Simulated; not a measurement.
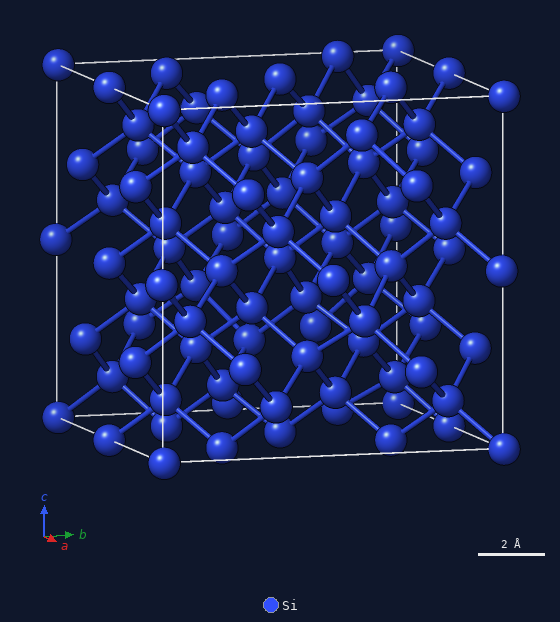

*The starting structure (ball-and-stick view of the cell of the calculation, seen slightly off an axis). An atom can appear more than once, as a periodic image.*

Near neighbours in the periodic cell (some may lie outside the picture): Si has 4 Si at 2.34 to 2.46 Å; Si has 3 Si at 2.35 to 2.46 Å.

# Nudged elastic band of Si (part 1 of 4)

Si (defect cell, 63 atoms in the cell), computed with DFT PBE-D3(BJ), scalar-relativistic, plane waves, PAW, PAW set soft_1, no spin polarisation.

One setting was made poor on purpose. It belongs to a series of runs on one base structure; here: band between the two ends.

Log
```
Warning: neb: disabling space-group detection — the band's intermediate images generally break the endpoint symmetry, so no spatial operation reduces the k-mesh or symmetrises the density, except that a semilocal band can use its path's symmetry ahead of convergence; time reversal is kept, so that k and −k are solved as one point where they differ and the mesh holds both, and exact exchange and, on two spinor components, a DFT+U term hold to it where the run has them: on two components no moment then forms, and a state that bears one, which a typed moment (crystal.atoms[].spin; refused beside efield: under a hybrid functional) reaches, can lie lower, under hf by electronvolts; crystal.symmetry.detect: false (a key that needs symmetry detection or time reversal refuses this as the deck is read) with time_reversal: false beside it drops time reversal too
Engine: dft, x86_64-unknown-linux-gnu
Pseudopotentials: kind: paw
Pseudopotential: Si, paw, valence charge 4, recommended cutoff 420 eV (normal), [file]
Functional definition: PBE
  parameter kappa = 0.804
  parameter beta = 0.06672455060314922
  exchange = pbe_x(kappa = kappa, mu = beta*pi^2/3)
  correlation = pbe_c(beta = beta)
parallel-image band execution: 3 concurrent image workers
NEB image 0
Crystal: 63 atoms, lattice volume = 1280.824 Å³
Basis set: ecut = 420 eV, 25173 PW (Γ), exchange–correlation on 150×150×150 points (8 copies of the dense FFT grid, shifted against one another)
Bands: 189, of which v1, the nominal top of the filled ones, is band 126 counted from 1 (125 counted from 0)
Symmetry: 1 space group operations
k-points: 1
Non-local potential: Si, projectors of the file, l = 0: 2, l = 1: 2, l = 2: 1
PAW form: soft (Blöchl's): semilocal exchange-correlation on the pseudo side does not see the compensation charge
PAW one-centre angular grid: Si, 110 points (default); XC on 64 Gauss nodes
Initial density: superposition of atomic densities (chi_scale 0.1, normalization cell)
Initial wavefunctions: pseudopotential atomic-orbital guess
Functional: x = pbe(κ = 0.804, μ = 0.2195149727645171), c = pbe(β = 0.06672455060314922)
SCF iter   1: F=—  HF=-40072.546509 eV  |F-HF|=—  |Δ(HF+E_count)|=         —  Δρ=4.73e-2  dr2=2.73e1  ethr=3.10e-3  ⟨swp⟩=7.0  Hψ=991  notcnv=0  defer=22
preconditioner: auto → Resta (q_TF=auto, 2.081 Å⁻¹)  ε∞=5.3  [insulator: Δε(μ)=0.427 eV  Ē_g=7.967 eV  σ=0.020 eV  W_gap=1.00  n_scr=178 (ndim 8)  ℏωp=16.5 eV  f_vac=0.000  D(μ)=0.00/eV (n_scr^D=0)  ε∞_Penn≈5.3]
SCF iter   2: F=—  HF=-40068.223511 eV  |F-HF|=—  |Δ(HF+E_count)|=    4.32e0  Δρ=2.72e-2  dr2=9.24e0  ethr=3.10e-3  ⟨swp⟩=2.0  Hψ=226  notcnv=0  defer=35
SCF iter   3: F=—  HF=-40066.270190 eV  |F-HF|=—  |Δ(HF+E_count)|=    1.95e0  Δρ=2.63e-3  dr2=1.82e-1  ethr=3.10e-3  ⟨swp⟩=3.0  Hψ=268  notcnv=0  defer=35
SCF iter   4: F=—  HF=-40066.333915 eV  |F-HF|=—  |Δ(HF+E_count)|=   6.37e-2  Δρ=1.31e-3  dr2=3.91e-2  ethr=7.23e-5  ⟨swp⟩=3.0  Hψ=219  notcnv=0  defer=55
SCF iter   5: F=—  HF=-40066.362472 eV  |F-HF|=—  |Δ(HF+E_count)|=   2.86e-2  Δρ=3.79e-4  dr2=5.00e-3  ethr=1.55e-5  ⟨swp⟩=3.0  Hψ=230  notcnv=0  defer=55
SCF iter   6: F=—  HF=-40066.365586 eV  |F-HF|=—  |Δ(HF+E_count)|=   3.11e-3  Δρ=9.27e-5  dr2=3.71e-4  ethr=1.99e-6  ⟨swp⟩=2.0  Hψ=295  notcnv=0  defer=55
SCF iter   7: F=—  HF=-40066.365797 eV  |F-HF|=—  |Δ(HF+E_count)|=   2.11e-4  Δρ=2.42e-5  dr2=1.35e-5  ethr=1.47e-7  ⟨swp⟩=2.0  Hψ=220  notcnv=0  defer=55
SCF iter   8: F=—  HF=-40066.365077 eV  |F-HF|=—  |Δ(HF+E_count)|=   7.20e-4  Δρ=1.04e-5  dr2=4.96e-6  ethr=5.37e-9  ⟨swp⟩=2.0  Hψ=260  notcnv=0  defer=55
SCF iter   9: F=—  HF=-40066.365077 eV  |F-HF|=—  |Δ(HF+E_count)|=   2.22e-7  Δρ=3.22e-6  dr2=3.63e-7  ethr=1.97e-9  ⟨swp⟩=2.0  Hψ=223  notcnv=0  defer=55
SCF iter  10: F=-40066.365077 eV  HF=-40066.365077 eV  |F-HF|=2.13e-8  |Δ(HF+E_count)|=   9.96e-8  Δρ=1.03e-6  dr2=1.71e-8  ethr=3.97e-11  ⟨swp⟩=5.0  Hψ=538  notcnv=0
SCF 1 converged in 10 iterations: F = -40066.365077 eV  dr2 = 1.71e-8
  greatest PAW one-centre occupation: 0.637 electrons in one spin orbital (limit 2), on the Si atom at site 49 (counted from 0), in its partial waves of l = 0
NSCF: frozen V_eff on 1 k-points
NEB image 4
SCF iter   1: F=—  HF=-40072.402782 eV  |F-HF|=—  |Δ(HF+E_count)|=         —  Δρ=4.73e-2  dr2=2.77e1  ethr=3.10e-3  ⟨swp⟩=7.0  Hψ=993  notcnv=0  defer=23
preconditioner: auto → Resta (q_TF=auto, 2.081 Å⁻¹)  ε∞=5.2  [insulator: Δε(μ)=1.183 eV  Ē_g=8.026 eV  σ=0.020 eV  W_gap=0.66  n_scr=178 (ndim 8)  ℏωp=16.5 eV  f_vac=0.000  D(μ)=154.21/eV (n_scr^D=2204)  ε∞_Penn≈5.2]
SCF iter   2: F=—  HF=-40068.114665 eV  |F-HF|=—  |Δ(HF+E_count)|=    4.29e0  Δρ=2.72e-2  dr2=9.27e0  ethr=3.10e-3  ⟨swp⟩=1.0  Hψ=218  notcnv=0  defer=31
SCF iter   3: F=—  HF=-40066.120311 eV  |F-HF|=—  |Δ(HF+E_count)|=    1.99e0  Δρ=2.94e-3  dr2=3.14e-1  ethr=3.10e-3  ⟨swp⟩=3.0  Hψ=268  notcnv=0  defer=31
SCF iter   4: F=—  HF=-40066.174853 eV  |F-HF|=—  |Δ(HF+E_count)|=   5.45e-2  Δρ=1.74e-3  dr2=8.02e-2  ethr=1.24e-4  ⟨swp⟩=2.0  Hψ=193  notcnv=0  defer=55
SCF iter   5: F=—  HF=-40066.215172 eV  |F-HF|=—  |Δ(HF+E_count)|=   4.03e-2  Δρ=2.38e-3  dr2=2.28e-1  ethr=3.18e-5  ⟨swp⟩=2.0  Hψ=192  notcnv=0  defer=55  recentre
SCF iter   6: F=—  HF=-40066.209968 eV  |F-HF|=—  |Δ(HF+E_count)|=   5.20e-3  Δρ=3.29e-4  dr2=3.77e-3  ethr=3.18e-5  ⟨swp⟩=2.0  Hψ=135  notcnv=0  defer=55
SCF iter   7: F=—  HF=-40066.211425 eV  |F-HF|=—  |Δ(HF+E_count)|=   1.46e-3  Δρ=4.25e-4  dr2=7.27e-3  ethr=1.49e-6  ⟨swp⟩=3.0  Hψ=375  notcnv=0  defer=55
SCF iter   8: F=—  HF=-40066.211255 eV  |F-HF|=—  |Δ(HF+E_count)|=   1.70e-4  Δρ=4.51e-5  dr2=5.74e-5  ethr=1.49e-6  ⟨swp⟩=1.0  Hψ=134  notcnv=0  defer=55
SCF iter   9: F=—  HF=-40066.210746 eV  |F-HF|=—  |Δ(HF+E_count)|=   5.08e-4  Δρ=9.91e-6  dr2=4.37e-6  ethr=2.28e-8  ⟨swp⟩=2.0  Hψ=222  notcnv=0  defer=55
SCF iter  10: F=—  HF=-40066.210747 eV  |F-HF|=—  |Δ(HF+E_count)|=   9.37e-7  Δρ=4.47e-6  dr2=8.13e-7  ethr=1.73e-9  ⟨swp⟩=2.0  Hψ=202  notcnv=0  defer=55
SCF iter  11: F=—  HF=-40066.210747 eV  |F-HF|=—  |Δ(HF+E_count)|=   7.71e-8  Δρ=6.01e-6  dr2=1.51e-6  ethr=3.23e-10  ⟨swp⟩=2.0  Hψ=164  notcnv=0  defer=55
SCF iter  12: F=-40066.210747 eV  HF=-40066.210747 eV  |F-HF|=6.13e-8  |Δ(HF+E_count)|=   3.95e-8  Δρ=1.39e-6  dr2=8.07e-8  ethr=3.97e-11  ⟨swp⟩=3.0  Hψ=546  notcnv=0
SCF 2 converged in 12 iterations: F = -40066.210747 eV  dr2 = 8.07e-8
  greatest PAW one-centre occupation: 0.648 electrons in one spin orbital (limit 2), on the Si atom at site 62 (counted from 0), in its partial waves of l = 0
NSCF: frozen V_eff on 1 k-points
NEB end point (image 0): max|allowed force component| = 2.607e-2 eV/Å (the criterion of neb.relax_end_points is 1.000e-2)
NEB end point (image 4): max|allowed force component| = 2.560e-2 eV/Å (the criterion of neb.relax_end_points is 1.000e-2)
NEB image 1
SCF iter   1: F=—  HF=-40072.044848 eV  |F-HF|=—  |Δ(HF+E_count)|=         —  Δρ=4.71e-2  dr2=2.71e1  ethr=3.10e-3  ⟨swp⟩=7.0  Hψ=992  notcnv=0  defer=25
preconditioner: auto → Resta (q_TF=auto, 2.081 Å⁻¹)  ε∞=5.3  [insulator: Δε(μ)=0.291 eV  Ē_g=7.955 eV  σ=0.020 eV  W_gap=1.00  n_scr=178 (ndim 8)  ℏωp=16.5 eV  f_vac=0.000  D(μ)=0.00/eV (n_scr^D=0)  ε∞_Penn≈5.3]
SCF iter   2: F=—  HF=-40067.777701 eV  |F-HF|=—  |Δ(HF+E_count)|=    4.27e0  Δρ=2.70e-2  dr2=9.12e0  ethr=3.10e-3  ⟨swp⟩=2.0  Hψ=221  notcnv=0  defer=35
[...]
WARN: dispersion: an atom stands within reach of a switch of its C6 between two reference coordination numbers of its element: through that C6 alone, e_disp changes by 0.025 eV or more while the distances to its neighbours run over a stretch of 0.05 Å that contains this geometry (sites counted from 0 in the run's list of atoms or, in a supercell that it derives, in that cell's: here a list of 63) — site 49 (Si): coordination number 3.299 (about 3.14 to 3.45 with every neighbour 0.05 Å farther or nearer), switch near 3.404 between the references 2.941 (weight 0.69) and 3.868 (weight 0.31), e_disp changing by some 0.04 eV; site 58 (Si): coordination number 3.667 (about 3.50 to 3.83 with every neighbour 0.05 Å farther or nearer), switch near 3.404 between the references 3.868 (weight 0.88) and 2.941 (weight 0.12), e_disp changing by some 0.03 eV; some 0.06 eV in sum. This is how the published method behaves, and the energy and the forces stay consistent. Where you compare this geometry's total energy with another's, compare their components.e_disp too, and, where the geometries are yours to choose, keep both on one side of the switch, which a site's coordination number tells: a relaxation that ends in reach of it can search the other side under relax.adjacent_minimum: search, except where no move that the cell, the constraints and the symmetry allow carries the atom there
  greatest PAW one-centre occupation: 0.652 electrons in one spin orbital (limit 2), on the Si atom at site 27 (counted from 0), in its partial waves of l = 0
NEB image 2
preconditioner: auto → Resta (q_TF=auto, 2.081 Å⁻¹)  ε∞=5.3  [insulator: Δε(μ)=0.095 eV  Ē_g=7.949 eV  σ=0.020 eV  W_gap=1.00  n_scr=178 (ndim 8)  ℏωp=16.5 eV  f_vac=0.000  D(μ)=0.49/eV (n_scr^D=0)  ε∞_Penn≈5.3]
WARN: dispersion: an atom stands within reach of a switch of its C6 between two reference coordination numbers of its element: through that C6 alone, e_disp changes by 0.025 eV or more while the distances to its neighbours run over a stretch of 0.05 Å that contains this geometry (sites counted from 0 in the run's list of atoms or, in a supercell that it derives, in that cell's: here a list of 63) — site 26 (Si): coordination number 3.386 (about 3.22 to 3.55 with every neighbour 0.05 Å farther or nearer), switch near 3.404 between the references 2.941 (weight 0.53) and 3.868 (weight 0.47), e_disp changing by some 0.04 eV; site 28 (Si): coordination number 3.340 (about 3.19 to 3.49 with every neighbour 0.05 Å farther or nearer), switch near 3.404 between the references 2.941 (weight 0.62) and 3.868 (weight 0.38), e_disp changing by some 0.03 eV; site 31 (Si): coordination number 3.386 (about 3.23 to 3.55 with every neighbour 0.05 Å farther or nearer), switch near 3.404 between the references 2.941 (weight 0.53) and 3.868 (weight 0.47), e_disp changing by some 0.04 eV; site 58 (Si): coordination number 3.300 (about 3.15 to 3.45 with every neighbour 0.05 Å farther or nearer), switch near 3.404 between the references 2.941 (weight 0.68) and 3.868 (weight 0.32), e_disp changing by some 0.04 eV; and 2 more; some 0.21 eV in sum. This is how the published method behaves, and the energy and the forces stay consistent. Where you compare this geometry's total energy with another's, compare their components.e_disp too, and, where the geometries are yours to choose, keep both on one side of the switch, which a site's coordination number tells: a relaxation that ends in reach of it can search the other side under relax.adjacent_minimum: search, except where no move that the cell, the constraints and the symmetry allow carries the atom there
  greatest PAW one-centre occupation: 0.675 electrons in one spin orbital (limit 2), on the Si atom at site 27 (counted from 0), in its partial waves of l = 0
NEB image 3
preconditioner: auto → Kerker (q_TF=auto, 2.081 Å⁻¹)  [metal: Δε(μ)=0.012 eV  Ē_g=7.974 eV  σ=0.020 eV  W_gap=0.32  n_scr=178 (ndim 8)  ℏωp=16.5 eV  f_vac=0.000  D(μ)=117.37/eV (n_scr^D=1418)]
  greatest PAW one-centre occupation: 0.677 electrons in one spin orbital (limit 2), on the Si atom at site 27 (counted from 0), in its partial waves of l = 0
NEB iter   1: max|band force component| = 6.434e-1 eV/Å  barrier→ = 0.7837 eV  barrier← = 0.6294 eV  Δτ_max = 0.1180 Å  (55 SCF iters)
NEB image 1
Initial density: handed on by an earlier stage of this run
Initial wavefunctions: those handed on with the density
preconditioner: auto → Resta (q_TF=auto, 2.081 Å⁻¹)  ε∞=5.5  [insulator: Δε(μ)=0.174 eV  Ē_g=7.751 eV  σ=0.020 eV  W_gap=1.00  n_scr=178 (ndim 8)  ℏωp=16.5 eV  f_vac=0.000  D(μ)=0.00/eV (n_scr^D=0)  ε∞_Penn≈5.5]
WARN: dispersion: an atom stands within reach of a switch of its C6 between two reference coordination numbers of its element: through that C6 alone, e_disp changes by 0.025 eV or more while the distances to its neighbours run over a stretch of 0.05 Å that contains this geometry (sites counted from 0 in the run's list of atoms or, in a supercell that it derives, in that cell's: here a list of 63) — site 27 (Si): coordination number 3.107 (about 2.87 to 3.35 with every neighbour 0.05 Å farther or nearer), switch near 3.404 between the references 2.941 (weight 0.90) and 3.868 (weight 0.10), e_disp changing by some 0.04 eV; site 49 (Si): coordination number 3.275 (about 3.12 to 3.43 with every neighbour 0.05 Å farther or nearer), switch near 3.404 between the references 2.941 (weight 0.72) and 3.868 (weight 0.28), e_disp changing by some 0.04 eV; some 0.08 eV in sum. This is how the published method behaves, and the energy and the forces stay consistent. Where you compare this geometry's total energy with another's, compare their components.e_disp too, and, where the geometries are yours to choose, keep both on one side of the switch, which a site's coordination number tells: a relaxation that ends in reach of it can search the other side under relax.adjacent_minimum: search, except where no move that the cell, the constraints and the symmetry allow carries the atom there
  greatest PAW one-centre occupation: 0.640 electrons in one spin orbital (limit 2), on the Si atom at site 27 (counted from 0), in its partial waves of l = 0
NEB image 2
preconditioner: auto → Resta (q_TF=auto, 2.081 Å⁻¹)  ε∞=5.5  [insulator: Δε(μ)=0.061 eV  Ē_g=7.747 eV  σ=0.020 eV  W_gap=0.97  n_scr=178 (ndim 8)  ℏωp=16.5 eV  f_vac=0.000  D(μ)=10.66/eV (n_scr^D=32)  ε∞_Penn≈5.5]
WARN: dispersion: an atom stands within reach of a switch of its C6 between two reference coordination numbers of its element: through that C6 alone, e_disp changes by 0.025 eV or more while the distances to its neighbours run over a stretch of 0.05 Å that contains this geometry (sites counted from 0 in the run's list of atoms or, in a supercell that it derives, in that cell's: here a list of 63) — site 26 (Si): coordination number 3.363 (about 3.21 to 3.52 with every neighbour 0.05 Å farther or nearer), switch near 3.404 between the references 2.941 (weight 0.58) and 3.868 (weight 0.42), e_disp changing by some 0.04 eV; site 28 (Si): coordination number 3.411 (about 3.25 to 3.57 with every neighbour 0.05 Å farther or nearer), switch near 3.404 between the references 3.868 (weight 0.51) and 2.941 (weight 0.49), e_disp changing by some 0.04 eV; site 31 (Si): coordination number 3.363 (about 3.21 to 3.52 with every neighbour 0.05 Å farther or nearer), switch near 3.404 between the references 2.941 (weight 0.58) and 3.868 (weight 0.42), e_disp changing by some 0.04 eV; site 58 (Si): coordination number 3.413 (about 3.25 to 3.58 with every neighbour 0.05 Å farther or nearer), switch near 3.404 between the references 3.868 (weight 0.52) and 2.941 (weight 0.48), e_disp changing by some 0.04 eV; and 2 more; some 0.22 eV in sum. This is how the published method behaves, and the energy and the forces stay consistent. Where you compare this geometry's total energy with another's, compare their components.e_disp too, and, where the geometries are yours to choose, keep both on one side of the switch, which a site's coordination number tells: a relaxation that ends in reach of it can search the other side under relax.adjacent_minimum: search, except where no move that the cell, the constraints and the symmetry allow carries the atom there
  greatest PAW one-centre occupation: 0.636 electrons in one spin orbital (limit 2), on the Si atom at site 27 (counted from 0), in its partial waves of l = 0
NEB image 3
preconditioner: auto → Resta (q_TF=auto, 2.081 Å⁻¹)  ε∞=5.5  [insulator: Δε(μ)=0.021 eV  Ē_g=7.760 eV  σ=0.020 eV  W_gap=0.54  n_scr=178 (ndim 8)  ℏωp=16.5 eV  f_vac=0.000  D(μ)=85.56/eV (n_scr^D=924)  ε∞_Penn≈5.5]
  greatest PAW one-centre occupation: 0.653 electrons in one spin orbital (limit 2), on the Si atom at site 27 (counted from 0), in its partial waves of l = 0
NEB iter   2: max|band force component| = 2.513e-1 eV/Å  barrier→ = 0.5399 eV  barrier← = 0.3855 eV  CI = image 2  Δτ_max = 0.2000 Å  (25 SCF iters)
[... from here on the SCF iterations and repeated set-up lines of each step are left out, up to the last step ...]
NEB image 1
NEB image 2
NEB image 3
NEB iter   3: max|band force component| = 1.003e0 eV/Å  barrier→ = 0.7350 eV  barrier← = 0.5807 eV  CI = image 2  Δτ_max = 0.0986 Å  (23 SCF iters)
NEB image 1
NEB image 2
NEB image 3
NEB iter   4: max|band force component| = 1.893e-1 eV/Å  barrier→ = 0.4582 eV  barrier← = 0.3039 eV  CI = image 2  Δτ_max = 0.0546 Å  (24 SCF iters)
NEB image 1
NEB image 2
NEB image 3
NEB iter   5: max|band force component| = 7.080e-2 eV/Å  barrier→ = 0.4494 eV  barrier← = 0.2951 eV  CI = image 2  Δτ_max = 0.0343 Å  (19 SCF iters)
NEB image 1
NEB image 2
NEB image 3
NEB iter   6: max|band force component| = 5.102e-2 eV/Å  barrier→ = 0.4446 eV  barrier← = 0.2903 eV  CI = image 2  Δτ_max = 0.0560 Å  (19 SCF iters)
NEB image 1
NEB image 2
NEB image 3
NEB iter   7: max|band force component| = 4.651e-2 eV/Å  barrier→ = 0.4388 eV  barrier← = 0.2845 eV  CI = image 2  Δτ_max = 0.0212 Å  (22 SCF iters)
NEB image 2
preconditioner: auto → Resta (q_TF=auto, 2.081 Å⁻¹)  ε∞=5.5  [insulator: Δε(μ)=0.035 eV  Ē_g=7.746 eV  σ=0.020 eV  W_gap=0.78  n_scr=178 (ndim 8)  ℏωp=16.5 eV  f_vac=0.000  D(μ)=53.55/eV (n_scr^D=460)  ε∞_Penn≈5.5]
WARN: dispersion: an atom stands within reach of a switch of its C6 between two reference coordination numbers of its element: through that C6 alone, e_disp changes by 0.025 eV or more while the distances to its neighbours run over a stretch of 0.05 Å that contains this geometry (sites counted from 0 in the run's list of atoms or, in a supercell that it derives, in that cell's: here a list of 63) — site 26 (Si): coordination number 3.381 (about 3.22 to 3.54 with every neighbour 0.05 Å farther or nearer), switch near 3.404 between the references 2.941 (weight 0.54) and 3.868 (weight 0.46), e_disp changing by some 0.04 eV; site 27 (Si): coordination number 3.045 (about 2.65 to 3.44 with every neighbour 0.05 Å farther or nearer), switch near 3.404 between the references 2.941 (weight 0.93) and 3.868 (weight 0.06), e_disp changing by some 0.07 eV; site 28 (Si): coordination number 3.506 (about 3.33 to 3.68 with every neighbour 0.05 Å farther or nearer), switch near 3.404 between the references 3.868 (weight 0.68) and 2.941 (weight 0.32), e_disp changing by some 0.04 eV; site 31 (Si): coordination number 3.381 (about 3.22 to 3.54 with every neighbour 0.05 Å farther or nearer), switch near 3.404 between the references 2.941 (weight 0.54) and 3.868 (weight 0.46), e_disp changing by some 0.04 eV; and 2 more; some 0.25 eV in sum. This is how the published method behaves, and the energy and the forces stay consistent. Where you compare this geometry's total energy with another's, compare their components.e_disp too, and, where the geometries are yours to choose, keep both on one side of the switch, which a site's coordination number tells: a relaxation that ends in reach of it can search the other side under relax.adjacent_minimum: search, except where no move that the cell, the constraints and the symmetry allow carries the atom there
NEB iter   8: max|band force component| = 6.257e-2 eV/Å  barrier→ = 0.4377 eV  barrier← = 0.2834 eV  CI = image 2  Δτ_max = 0.0199 Å  (7 SCF iters)
```

The PBE-D3(BJ) path search behind this (63 atoms in its input) needed 1.8 min of wall time on 4 threads of Intel Xeon Platinum 8488C (Sapphire Rapids), with a peak memory of 2.7 GiB. Command: `dft run input.yaml --threads 4 --pin off --max-ram 10240MiB --backend cpu --events-out ev --progress --plain --runs-dir out`. The host was shared with other jobs. The program was a development build.
